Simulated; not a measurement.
# VGaGe in the AlB2 type: lattice stability ahead of a resistivity run, part 2 of 3

The plan: relax VGaGe in the AlB2 type, check its phonons, and, if the lattice is stable, compute its Eliashberg function and ρ(T).

DFT LDA, scalar-relativistic, plane waves, PAW; PAW set soft_1.

So far. Step 2 (Rough relaxation): The largest force is now zero by symmetry and the largest stress component 0.093 GPa. The relaxed cell has a = 4.394, c = 2.524 Å (conventional setting).

The structure was built from a prototype and need not be the compound's stable phase.

**3. Relaxing cell and atoms**

Lattice constant and positions set the bands and the force constants, so the cell is relaxed first.

File input.yaml:

```yaml
crystal:
  lattice:
    - [4.3943535933, 0.0, 0.0]
    - [-2.1971767966, 3.805621845, 0.0]
    - [0.0, 0.0, 2.5243791532]
  atoms:
    - { symbol: V, position: [0.0, 0.0, 0.0] }
    - { symbol: Ga, position: [0.3333333333, 0.6666666667, 0.5] }
    - { symbol: Ge, position: [0.6666666667, 0.3333333333, 0.5] }
kpoints:
  mp_grid: { grid: [9, 9, 12] }
hamiltonian:
  xc: lda
  pseudopotentials: { kind: paw, paw: { folder: soft_1 }, xc_functional: pbe }
scf:
  occupations: { method: gaussian, width: 0.1 }
output:
  forces: true
  stress: true
  eigenvalues: true
relax:
  adjacent_minimum: "off"
  f_tol: 0.005
  max_steps: 80
  cell: { stress_tol: 0.05 }
```

Launch:

```
dft run input.yaml --threads 4 --pin off --max-ram 12288MiB --backend cpu --events-out ev --progress --plain --runs-dir out
```

Numbers of over 12 decimals in the logs are rounded to 6 here.

The log of the run:

```text
[the first part of the log is left out]
  E_paw        = -4924.796173  (= ΣΔE_a)
  E_vpaw       = -919.362961  (= ΣTr[D̂ρ^β])
  E_aug_tail   = 0.000775  (compensation charges beyond the density's cutoff)
  E_ewald      = -4596.641058
  E_core_change = 3.982958  (= ΣΔE_core)
  E_smearing   = -0.007812  (= −TS)
  E_closure    = -0.000000  (closes the sum)
  Σ components = -10783.009310   (vs F -10783.009310, Δ=0.00e0)
[...]
--- Stress (GPa, compression-positive) ---
       -0.003773      -0.000000      -0.000000
        0.000000      -0.003773      -0.000000
       -0.000000      -0.000000       0.037319
  P = ⅓ Tr σ = 0.0099 GPa (0.099 kbar)
--- Band table (eV; the first three rows and the last of 84) ---
[...]
--- Relaxed structure (3 steps of the walk, 3 accepted, 1 SCFs on fresh bases) ---
[...]
cell:  # Å, volume = 41.9808 Å³
    - [4.382580, -2.8790156348322994e-11, 2.3555307434335016e-19]
    - [-2.191290, 3.795426, -1.1777653717033514e-19]
    - [1.3531575411952747e-19, 0, 2.523830]
  atoms:
    - { symbol: V, position: [0, 0, 0] }
    - { symbol: Ga, position: [0.333333, 0.666667, 0.500000] }
    - { symbol: Ge, position: [0.666667, 0.333333, 0.500000] }
```

Wall time 12 s (4 threads of Arm Neoverse V1, shared host); peak memory 0.47 GiB.

Step by step:

```
step  energy less that of the first step (eV)  largest force component (eV/Å)  pressure (GPa)  volume (Å³)
   1                                   0.0000                          0.0000           -0.71        42.22
   2                                  -0.0007                          0.0000            0.00        41.99
   3                                  -0.0008                          0.0000            0.01        41.98
   4                                  -0.0006                          0.0000            0.01        41.98
```

The log counts 1 steps on a newly chosen plane-wave basis, not all of them marked here; energy and pressure can jump at such steps.

```csv
"conventional cell, symmetrised",before,after,change
a (Å),4.394,4.383,-0.3 %
b (Å),4.394,4.383,-0.3 %
c (Å),2.524,2.524,-0.0 %
volume (Å³/atom),14.07,13.99,-0.6 %
```

Final coordinates:

```xyz
3
Lattice="4.3826 0.0000 0.0000 -2.1913 3.7954 0.0000 0.0000 0.0000 2.5238" Properties=species:S:1:pos:R:3 pbc="T T T"
V     0.0000    0.0000    0.0000
Ga    0.0000    2.5303    1.2619
Ge    2.1913    1.2651    1.2619
```

This step gave:

```
pressure        : 0.009925 GPa
volume per atom : 13.99 Å³/atom
```

The largest force is now zero by symmetry and the largest stress component 0.037 GPa.

**4. Relaxing tightly for phonons**

No force is left; the cell is relaxed once more with another smearing and tight thresholds.

input.yaml, the sections that differ from step 3:

```yaml
crystal:
  lattice:
    - [4.3825798859, 0.0, 0.0]
    - [-2.1912899429, 3.7954255153, 0.0]
    - [0.0, 0.0, 2.5238297781]
  atoms:
    - { symbol: V, position: [0.0, 0.0, 0.0] }
    - { symbol: Ga, position: [0.3333333333, 0.6666666667, 0.5] }
    - { symbol: Ge, position: [0.6666666667, 0.3333333333, 0.5] }
scf:
  occupations: { method: methfessel_paxton, width: 0.2 }
relax:
  adjacent_minimum: "off"
  f_tol: 0.001
  max_steps: 60
  cell: { stress_tol: 0.01 }
# kpoints, hamiltonian, output: as in step 3
```

The log of the run:

```text
[the first part of the log is left out]
  E_paw        = -4924.764090  (= ΣΔE_a)
  E_vpaw       = -919.306635  (= ΣTr[D̂ρ^β])
  E_aug_tail   = 0.000775  (compensation charges beyond the density's cutoff)
  E_ewald      = -4596.366861
  E_core_change = 3.982958  (= ΣΔE_core)
  E_smearing   = 0.002918  (= −TS)
  E_closure    = 0.000000  (closes the sum)
  Σ components = -10783.003986   (vs F -10783.003986, Δ=0.00e0)
[...]
--- Stress (GPa, compression-positive) ---
        0.001003       0.000000      -0.000000
        0.000000       0.001003      -0.000000
       -0.000000      -0.000000       0.002165
  P = ⅓ Tr σ = 0.0014 GPa (0.014 kbar)
--- Band table (eV; the first three rows and the last of 84) ---
[...]
--- Relaxed structure (3 steps of the walk, 3 accepted, 1 SCFs on fresh bases) ---
[...]
cell:  # Å, volume = 41.9879 Å³
    - [4.383275, -2.8872175519882816e-11, 0]
    - [-2.191638, 3.796028, 0]
    - [0, 0, 2.523455]
  atoms:
    - { symbol: V, position: [0, 0, 0] }
    - { symbol: Ga, position: [0.333333, 0.666667, 0.5] }
    - { symbol: Ge, position: [0.666667, 0.333333, 0.5] }
```

Wall time 10 s (4 threads); peak memory 0.46 GiB; 40 s of CPU time.

Little changed from the start: no atom moved by 0.005 Å and no cell edge by 0.1 %.

This step gave:

| Item | Value |
| --- | --- |
| pressure | 0.001390 GPa |
| volume per atom | 14.00 Å³/atom |

The largest force is now zero by symmetry and the largest stress component 0.0022 GPa, small enough for phonons.

**5. Phonons: q 2×2×2, k 4×4×6**

Couplings are defined for a stable lattice alone, so phonons come first.

File input.yaml:

```yaml
crystal:
  lattice:
    - [4.3832754853, 0.0, 0.0]
    - [-2.1916377426, 3.7960279221, 0.0]
    - [0.0, 0.0, 2.523455066]
  atoms:
    - { symbol: V, position: [0.0, 0.0, 0.0] }
    - { symbol: Ga, position: [0.3333333333, 0.6666666667, 0.5] }
    - { symbol: Ge, position: [0.6666666667, 0.3333333333, 0.5] }
kpoints:
  mp_grid: { grid: [4, 4, 6] }
hamiltonian:
  xc: lda
  pseudopotentials: { kind: paw, paw: { folder: soft_1 }, xc_functional: pbe }
scf:
  occupations: { method: methfessel_paxton, width: 0.2 }
output:
  eigenvalues: true
phonons:
  method: dfpt
  qmesh: [2, 2, 2]
  temperatures: { t_max: 1000, t_step: 50 }
  qpath:
    path:
      - [[0.0, 0.0, 0.0], [0.5, 0.0, 0.0], [0.33333333, 0.33333333, 0.0], [0.0, 0.0, 0.0], [0.0, 0.0, 0.5], [0.5, 0.0, 0.5], [0.33333333, 0.33333333, 0.5], [0.0, 0.0, 0.5]]
      - [[0.5, 0.0, 0.5], [0.5, 0.0, 0.0]]
      - [[0.33333333, 0.33333333, 0.5], [0.33333333, 0.33333333, 0.0]]
    npoints: 10
```

The log of the run:

```text
Warning: phonons: the dynamical matrix that this run interpolates holds no multipole term above the dipole-dipole one, and a site of this crystal is no centre of inversion, so its interpolated transverse optical and acoustic branches and sound speeds can stay off near Gamma, and the density of states and the thermodynamics with them. What a run solves at a wave vector of phonons.qpoints, Gamma apart, where the deck admits one, is free of this, and under fd what a larger phonons.supercell samples
[...]
Crystal: 3 atoms, lattice volume = 41.988 Å³
Basis set: ecut = 420 eV, 855 PW (Γ), exchange–correlation on 60×60×36 points (8 copies of the dense FFT grid, shifted against one another)
Bands: 24, of which v1, the nominal top of the filled ones, is band 20 counted from 1 (19 counted from 0)
Symmetry: 12 space group operations
k-points: 16 of 96 (time reversal used)
[...]
SCF iter   1: F=—  HF=-10784.169006 eV  |F-HF|=—  |Δ(HF+E_count)|=         —  Δρ=9.71e-2  dr2=8.31e0  ethr=3.10e-3  ⟨swp⟩=4.1  Hψ=1371  notcnv=0
[...]
SCF iter  11: F=-10783.011592 eV  HF=-10783.011592 eV  |F-HF|=7.28e-12  |Δ(HF+E_count)|=  1.82e-11  S|Δr|=    0.00e0  Δρ=1.29e-7  dr2=3.51e-12  ethr=1.00e-12  ⟨swp⟩=5.4  Hψ=1659  notcnv=0
SCF 1 converged in 11 iterations: F = -10783.011592 eV  dr2 = 3.51e-12
[...]
SCF iter   1: F=—  HF=-10783.011592 eV  |F-HF|=—  |Δ(HF+E_count)|=         —  Δρ=1.40e-7  dr2=3.27e-12  ethr=6.02e-9  ⟨swp⟩=3.1  Hψ=2601  notcnv=0
eigensolver tolerance schedule: the retry pair's looser diagonalisation over-reported the residual by 737512.67 of it (diagonalisation noise at an unbounded share of the residual, at the tolerance the schedule requests for it); recorded, not acted on — ethr = c·dr2/N_el stays at c = 1.0e-1
[...]
SCF iter   2: F=-10783.011592 eV  HF=-10783.011592 eV  |F-HF|=1.82e-12  |Δ(HF+E_count)|=  2.96e-10  S|Δr|=    0.00e0  Δρ=5.57e-8  dr2=1.10e-12  ethr=1.00e-12  ⟨swp⟩=4.9  Hψ=1399  notcnv=0
SCF 2 converged in 2 iterations: F = -10783.011592 eV  dr2 = 1.10e-12
phonons: the bands overlap, so this run is a metal and interpolates without the dipole-dipole term. If the crystal is really an insulator or semiconductor, its LO-TO splitting is missing
NSCF: frozen V_eff on 16 k-points
[...]
DFPT response loops at q = (0, 0, 0) (fractional): preconditioner auto → Kerker (q_TF=auto, 2.706 Å⁻¹) (partly filled bands, converged f_vac=0.000); β = 1.00, the filter's whole step (`scf.mixing.beta` (0.50) is not read by the response loops under this deck's `scf.mixing.preconditioner`; to damp them name `kerker` or `kerker_dos`, under which they read `scf.mixing.beta`, and type it under 1.00, their step now; both keys bind the ground state too); Broyden in place of MSR1
[...]
SCF converged after 11 iterations
Stability not checked: this state was not tested for a lower state beside it, because cold or Methfessel-Paxton smearing, or corrected tetrahedra, fill the levels in a way that the test cannot read (fill_not_monotonic; see scf.lower_state_search)
Free energy (F): -10783.011592 eV
[...]
Internal energy: -10782.998215 eV  (E = F + TS)
E sigma→0 (E₀):  -10783.008248 eV
Entropy (-TS):   -0.013377 eV (-4.459 meV/atom)
Fermi energy:    15.327406 eV
[...]
--- Band table (eV; the first three rows and the last of 16) ---
  k-point 0: bands = [... 16 lower, 10.6564, 10.7939, 13.1813, 15.2063, 15.2063, 17.0245, 17.0245, 18.0866]
  k-point 1: bands = [... 16 lower, 11.2914, 11.3760, 13.8986, 14.5184, 14.5184, 17.8069, 17.8069, 18.1711]
  k-point 2: bands = [... 16 lower, 12.9957, 12.9957, 13.1691, 13.6102, 13.6102, 17.4202, 17.4202, 17.4381]
  k-point 15: bands = [... 16 lower, 10.3313, 12.2090, 12.7221, 15.2083, 15.7924, 15.9860, 16.7631, 16.7858]
--- Phonons (Γ-DFPT): 6 representative perturbations + reference (Σ response iterations 18) ---
  ASR residual: 1.328e-4 → 0.000e0 eV/Å²; symmetrization residual: 4.671e-6 eV/Å²
  ASR residual per site (eV/Å²): 3.85e-5 1.33e-4 4.13e-5
  Γ frequencies (cm⁻¹): 0.00 0.00 0.00 77.64 105.53 116.64 116.64 217.24 217.24
--- Phonons (arbitrary-q DFPT): 4 irreducible q on the 2×2×2 mesh ---
  q = [0.0000, 0.0000, 0.0000] (star 1, of the zone-centre solve; hermiticity 1.34e-6, symmetrization 3.67e-10): -0.00 -0.00 0.00 77.64 105.53 116.64 116.64 217.24 217.24
  q = [0.0000, 0.0000, -0.5000] (star 1, 6 solved perturbations in 132 linear systems a pass and spin channel, the states on 28 of 96 k-point pairs; hermiticity 6.03e-7, symmetrization 9.18e-10): 89.65 89.65 213.42 213.42 215.47 229.57 231.47 231.47 256.13
  q = [0.0000, -0.5000, 0.0000] (star 3, 9 solved perturbations on 28 of 96 k-point pairs; hermiticity 1.81e-6, symmetrization 2.73e-10): -72.12 68.37 69.59 85.27 114.24 146.60 150.92 215.25 249.44
[...]
sum rule: each row above includes the acoustic sum rule's correction from the zone centre's row sums; it moved no ω² by more than (0.72 cm⁻¹)²
  mesh force constants: q→R imaginary residual 1.86e-17; ASR residual 1.328e-4 → 0.000e0 eV/Å²; symmetrization residual 7.105e-15 eV/Å²
  interpolated dispersion: 93 rows × 9 modes
  density of states and harmonic sums: on the 16×16×24 q-mesh, interpolated from the force constants of a 2×2×2 supercell (no non-analytic term)
  largest difference from the sums on the solved wave vectors: F 1.03e-1 eV, S 1.53e-4 and C_V 4.99e-5 eV/K
  zero-point energy: 0.086578 eV/cell   skipped modes (ω ≤ 0): 74, of them read as no rigid motion or as one in doubt: 71 (1.714e-1 modes/cell left out, lowest -79.12 cm⁻¹)   left out of the sums: 1.91e-2 of the cell's modes: C_V's classical limit lies that fraction below 3 k_B per atom; for a crystal, a wire or a layer, F and S can be off by more, and a phonons.interpolated_qmesh denser along its periods is the remedy for the sampling
```

The job ended after 29 s (4 threads; peak memory 0.52 GiB).

Reading the cycles: dr2 is the Hartree energy of the density residual (eV), the measure of convergence; HF is the Harris–Foulkes estimate of the energy, which meets the free energy F at convergence.

This step gave:

```yaml
share_of_imaginary_modes_in_the_plain_interpolation_between_solved_wavevectors: 0.0189
highest_frequency_solved_or_plainly_interpolated: 270.3 cm⁻¹
```

Solved on the 2×2×2 mesh alone; all other wavevectors are interpolated. Phonon branches along the path, in cm⁻¹:

| point | branch 1 | branch 2 | branch 3 | branch 4 | branch 5 | branch 6 | branch 7 | branch 8 | branch 9 |
| --- | --- | --- | --- | --- | --- | --- | --- | --- | --- |
| Γ | 0 | 0 | 0 | 78 | 106 | 117 | 117 | 217 | 217 |
| M | -72 | 68 | 70 | 85 | 114 | 147 | 151 | 215 | 249 |
| K | -80 | 71 | 71 | 83 | 126 | 137 | 188 | 199 | 249 |
| Γ | 0 | 0 | 0 | 78 | 106 | 117 | 117 | 217 | 217 |
| A | 90 | 90 | 213 | 213 | 216 | 230 | 232 | 232 | 256 |
| L | 60 | 133 | 151 | 169 | 175 | 205 | 223 | 235 | 270 |
| H | 47 | 155 | 159 | 165 | 168 | 168 | 233 | 249 | 255 |
| A | 90 | 90 | 213 | 213 | 216 | 230 | 232 | 232 | 256 |
| jump to L | 60 | 133 | 151 | 169 | 175 | 205 | 223 | 235 | 270 |
| M | -72 | 68 | 70 | 85 | 114 | 147 | 151 | 215 | 249 |
| jump to H | 47 | 155 | 159 | 165 | 168 | 168 | 233 | 249 | 255 |
| K | -80 | 71 | 71 | 83 | 126 | 137 | 188 | 199 | 249 |

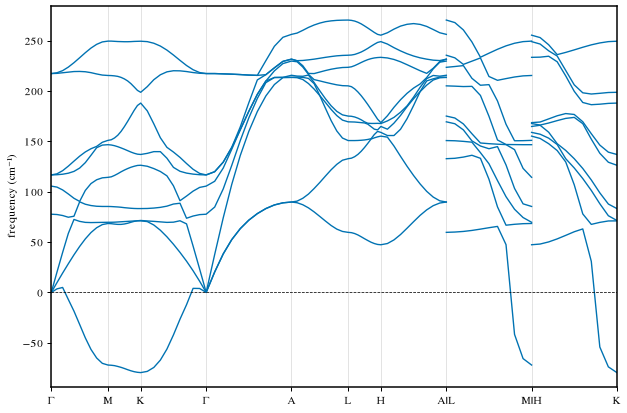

Phonon branches along the path.

Lowest modes at the softest wavevector of the mesh. Modes at q = (0.000, 0.500, 0.000), with each element's share of the kinetic energy (negative means imaginary):

| mode | frequency (cm⁻¹) | V % | Ga % | Ge % |
| --- | --- | --- | --- | --- |
| 1 | -72.1 | 96 | 3 | 0 |
| 2 | 68.4 | 0 | 50 | 50 |
| 3 | 69.6 | 1 | 3 | 97 |
| 4 | 85.3 | 3 | 94 | 3 |
| 5 | 114.2 | 98 | 2 | 0 |
| 6 | 146.6 | 88 | 4 | 8 |

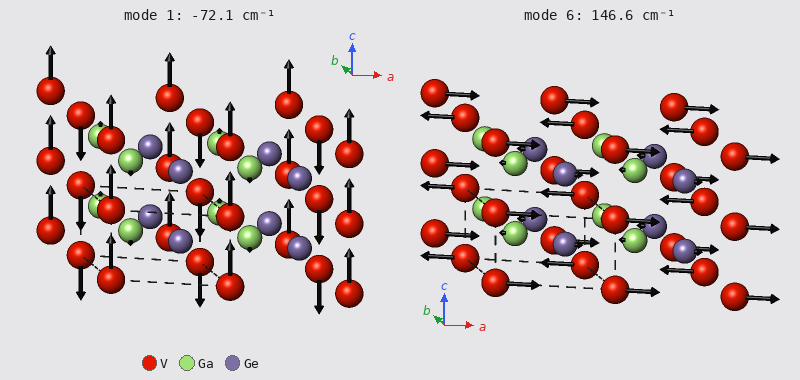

Displacement patterns of modes 1 and 6 at q = (0.000, 0.500, 0.000); arrows are exaggerated. 2×2×2 cells are drawn. Some periodic images of atoms are drawn too.

Among the solved wavevectors the lowest mode, translations apart, is -72.1 cm⁻¹, imaginary.

(Continued in part 3 of 3.)

[Logs are printed without paths, hosts, clocks, repeated set-up lines and the standing remarks that a program may print on its own settings, such as how far it seeks lower states.]

[Hosts, paths, dates, database ids (printed as entryN), source tags and the programs' standing remarks are cut or masked in the printed files.]
